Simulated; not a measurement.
```yaml
atoms:
  - { symbol: C, position_ang: [1.3656, 2.0433, 1.7388] }
  - { symbol: C, position_ang: [1.0927, 1.9202, 0.5606] }
  - { symbol: C, position_ang: [0.7418, 1.7495, -0.8318] }
  - { symbol: C, position_ang: [-0.7430, 1.6961, -1.2601] }
  - { symbol: C, position_ang: [0.8089, 0.3351, -1.4707] }
  - { symbol: N, position_ang: [1.8818, 0.0684, -2.3387] }
  - { symbol: O, position_ang: [-0.4990, 0.5544, -2.0884] }
  - { symbol: H, position_ang: [1.6140, 2.1562, 2.7777] }
  - { symbol: H, position_ang: [1.3095, 2.4553, -1.4637] }
  - { symbol: H, position_ang: [-1.4245, 1.4747, -0.4170] }
  - { symbol: H, position_ang: [-1.1297, 2.5591, -1.8279] }
  - { symbol: H, position_ang: [0.7430, -0.4703, -0.7151] }
  - { symbol: H, position_ang: [1.8541, -0.8838, -2.6990] }
  - { symbol: H, position_ang: [1.8836, 0.7111, -3.1307] }
```

Geometry: r2SCAN-D4/def2-SVP.

Level of theory: isolated molecule in a Gaussian basis; Kohn-Sham density functional theory, functional PBE0.

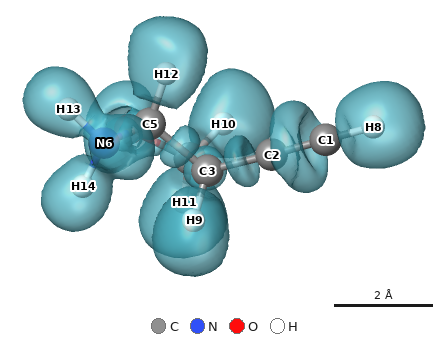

C5H7NO. Isosurface of the electron localisation function at 0.8 (cyan), seen from one side. Core shells and regions of very low density are left out.

**Where are the electrons localised?**

The surface consists of four regions between bonded C–C atoms (shared pairs), five regions around hydrogen nuclei, one region on O in which the atom's valence shell and bonds are merged and one joined region spread over several atoms (H, N), in which their bonds and any lone pairs are merged.

Values along some short contacts:
C–C (1.22 Å): the ELF peaks at about 0.85 between the atoms (a multiple bond). C–N (1.41 Å): the ELF peaks at about 0.95 between the atoms: localised, covalent bonding.

Time and hardware: the run behind this (14 atoms in its input) needed 7.5 s of wall time on 2 threads of Intel Xeon at 2.7 GHz. Command: `dft run input.yaml --threads 2 --pin off --max-ram 5220MiB --events-out events.jsonl --progress --plain --runs-dir runs`. The host was shared with other jobs. The program was a development build.
